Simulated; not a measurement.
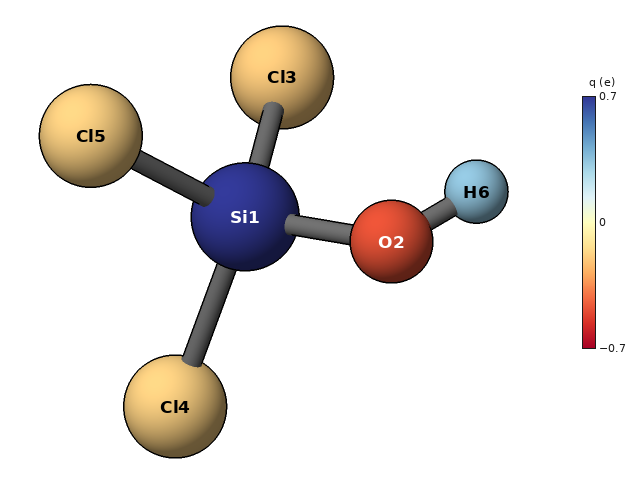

Atoms are coloured by their Mulliken charges. The computed geometry is a stationary point of PBE0-D4/def2-TZVP, a saddle point of order 1. Method: RKS PBE0-D4/def2-TZVP.

### Which atom carries the highest charge (most positive or least negative)?

Si1 (0.69 e).

### And the lowest?

O2 (−0.48 e).

Give the Mulliken charges atom by atom.

```
atom  value (e)
 Si1       0.69
  O2      −0.48
 Cl3      −0.20
 Cl4      −0.18
 Cl5      −0.18
  H6       0.34
```

Mulliken values depend strongly on the basis set and can even reverse the polarity of a bond.

Run time: the PBE0-D4/def2-TZVP vibrational analysis behind this (6 atoms in its input) took 36 s on 8 threads of Arm Neoverse V2. The host was shared, and the program was a development build.
